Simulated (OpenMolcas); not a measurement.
# UX3LYP/6-311++G(d,p) (PCM ethylether) run of C2H3F2 (1,1-difluoroethyl)

What is the vertical ionisation energy of C2H3F2 (1,1-difluoroethyl) at UX3LYP/6-311++G** (PCM ethylether)? 

Program for the calculation: OpenMolcas 26.06.

3 further runs of the same task are left out: 3 set aside as unsound or not needed.

## 1. The system as given

The species is C2H3F2 (7 atoms), meant as a doublet with charge 0. SMILES: `C[C](F)F`. The shape is that of a GFN2-xTB optimisation.

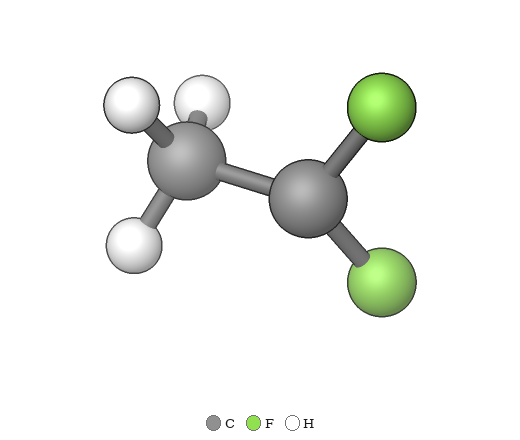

Viewed from a chosen angle; carbon grey, fluorine green, hydrogen white.

## 2. Energy and gradient at UX3LYP/6-311++G(d,p) (PCM ethylether)

test.input

```
&GATEWAY
BASLIB=$CurrDir
COORD
7
angstrom
C       -0.174010       0.643610      -0.003990
C        0.178250      -0.761240       0.288290
F       -0.658040      -1.723950      -0.128640
F        1.442750      -1.155510       0.075640
H        0.507630       1.303510       0.527040
H       -1.194840       0.830510       0.318510
H       -0.101740       0.863070      -1.076850
BASIS=6-311ppGss
GROUP=NoSym
RF-INPUT
PCM-Model
Solvent=ethylether
End of RF-Input
&SEWARD
&SCF
UHF
SPIN=2
KSDFT=HYB_GGA_XC_X3LYP
PRORBITALS=1 1
&ALASKA
```

The basis set 6-311++G** is read from a file made from the Basis Set Exchange's data (not shown).

On the command line:

```
$ export MOLCAS_MEM=1860
$ pymolcas test.input > test.log
```

Log:

```text
--- Start Module: gateway ---
[...]
--- Stop Module: gateway /rc=_RC_ALL_IS_WELL_ ---
[...]
      Basis functions          109
[...]
--- Start Module: scf ---
[...]
       Convergence after  12 Iterations
[...]
::    Total KS-DFT energy                            -277.6392635705
[...]
      Total spin, S                                     0.5012550166
[...]
      Total electronic charge=   33.000000
      Total            charge=   -0.000000
[...]
      Dipole Moment (debye):
      Origin of the operator (angstrom)=    0.2178   -0.8166    0.0334
                   X= -6.7161E-01               Y=  2.5092E+00               Z= -8.0833E-02           Total=  2.5988E+00
      Quadrupole Moment (debye*angstrom):
[...]
--- Stop Module: scf /rc=_RC_ALL_IS_WELL_ ---
[...]
--- Start Module: alaska ---
[...]
 *              Molecular gradients               *
 **************************************************
  Irreducible representation: a
 ------------------------------------------------------------------------------------------
                              X                       Y                       Z
 ------------------------------------------------------------------------------------------
  C1               -1.54776053146533E-03    2.34549398998762E-03    5.65865101460838E-03
  C2                9.79641766563955E-04    1.67248091147565E-03   -1.36225899231661E-02
  F3                1.80825146664354E-03   -1.35106623357473E-04    4.78549306155074E-03
  F4               -2.36728073893744E-03   -1.36169961229538E-03    4.25602777985690E-03
  H5               -8.79555326859016E-04   -1.67501998127584E-03   -1.74911887954687E-03
  H6                2.16565200543162E-03   -1.06454026315328E-03   -1.44576397367990E-03
  H7               -8.74029967678630E-05   -8.62394213074769E-05    2.19563754438346E-03
 ------------------------------------------------------------------------------------------
--- Stop Module: alaska /rc=_RC_ALL_IS_WELL_ ---
[...]
```

Run time: 46 s. Hardware: 1 thread of AMD EPYC 7R43 (Zen 3), shared host; peak memory 0.63 GiB.

## 3. The singlet cation

test.input

```
* C2H3F2 Kohn-Sham DFT

&GATEWAY
 BasLib=$CurrDir
 Coord
 7
 angstrom
 C       -0.174010       0.643610      -0.003990
 C        0.178250      -0.761240       0.288290
 F       -0.658040      -1.723950      -0.128640
 F        1.442750      -1.155510       0.075640
 H        0.507630       1.303510       0.527040
 H       -1.194840       0.830510       0.318510
 H       -0.101740       0.863070      -1.076850
 Basis=6-311ppGss
 Group=NoSym
 RF-Input
 PCM-Model
 Solvent=ethylether
 End of RF-Input

&SEWARD

&SCF
 Charge=1
 KSDFT=HYB_GGA_XC_X3LYP
 PrOrbitals=1 1

&ALASKA
```

The basis set 6-311++G** is read from a file made from the Basis Set Exchange's data (not shown).

On the command line:

```
$ export MOLCAS_MEM=1860
$ pymolcas test.input > test.log
```

Log:

```text
--- Start Module: gateway ---
[...]
--- Stop Module: gateway /rc=_RC_ALL_IS_WELL_ ---
[...]
      Basis functions          109
[...]
--- Start Module: scf ---
[...]
       Convergence after  15 Iterations
[...]
::    Total KS-DFT energy                            -277.3821126648
[...]
      Total spin, S                                     0.0000000000
[...]
      Total electronic charge=   32.000000
      Total            charge=    1.000000
[...]
      Dipole Moment (debye):
      Origin of the operator (angstrom)=    0.2178   -0.8166    0.0334
                   X= -1.0458E+00               Y=  3.6852E+00               Z=  6.0040E-01           Total=  3.8775E+00
      Center of Charge (angstrom)
[...]
--- Stop Module: scf /rc=_RC_ALL_IS_WELL_ ---
[...]
--- Start Module: alaska ---
[...]
 *              Molecular gradients               *
 **************************************************
  Irreducible representation: a
 ------------------------------------------------------------------------------------------
                              X                       Y                       Z
 ------------------------------------------------------------------------------------------
  C1                5.24943902205455E-03    2.83129416162975E-03   -5.22272166283557E-02
  C2               -2.68093027633522E-02    4.99271577012923E-02    1.34124541762409E-01
  F3               -4.03072682507819E-02   -4.44745016300452E-02   -4.97982818705260E-02
  F4                6.51503827855997E-02   -1.59104564365888E-02   -3.95558173468484E-02
  H5               -3.98199055361426E-03   -4.37679979928252E-03   -1.05774329851815E-03
  H6                5.64664389226710E-03   -1.62036178024016E-03   -1.28156598054208E-04
  H7               -4.99517660887305E-03    1.34918006322973E-02    8.46523242318975E-03
 ------------------------------------------------------------------------------------------
--- Stop Module: alaska /rc=_RC_ALL_IS_WELL_ ---
[...]
```

Run time: 38 s. Hardware: 1 thread of AMD EPYC 7R43 (Zen 3), shared host; peak memory 0.64 GiB.

## 4. Results

Level: UX3LYP/6-311++G** (PCM ethylether).

```
                                          quantity          value
                      doublet C2H3F2: total energy  -277.63926 Eh
                     doublet C2H3F2: dipole moment         2.60 D
doublet C2H3F2: HOMO energy (highest over α and β)       -6.13 eV
 doublet C2H3F2: LUMO energy (lowest over α and β)       -1.69 eV
                              doublet C2H3F2: ⟨S²⟩          0.753
          doublet C2H3F2: largest force on an atom     0.708 eV/Å
                      singlet cation: total energy  -277.38211 Eh
                       singlet cation: HOMO energy      -14.47 eV
                       singlet cation: LUMO energy       -7.72 eV
                     singlet cation: HOMO–LUMO gap        6.75 eV
          singlet cation: largest force on an atom     7.487 eV/Å
vertical ionisation energy (to the singlet cation)       6.997 eV
```

Removing an electron at fixed nuclei costs 7.00 eV (675 kJ/mol). The largest force (doublet C2H3F2) is 0.71 eV/Å: the shape isn't a stationary point for this species at this level. The continuum is in equilibrium with both charges, so this lies below a true vertical value in solution, where the slow polarisation stays frozen. Only the singlet of the ionised species was computed; a triplet could lie lower. Mulliken charges (doublet C2H3F2) run from -0.42 on C1 to +0.19 on H5; in a basis this large or diffuse they mean little. Mulliken charges (singlet cation) run from -0.46 on C1 to +0.41 on C2; in a basis this large or diffuse they mean little.
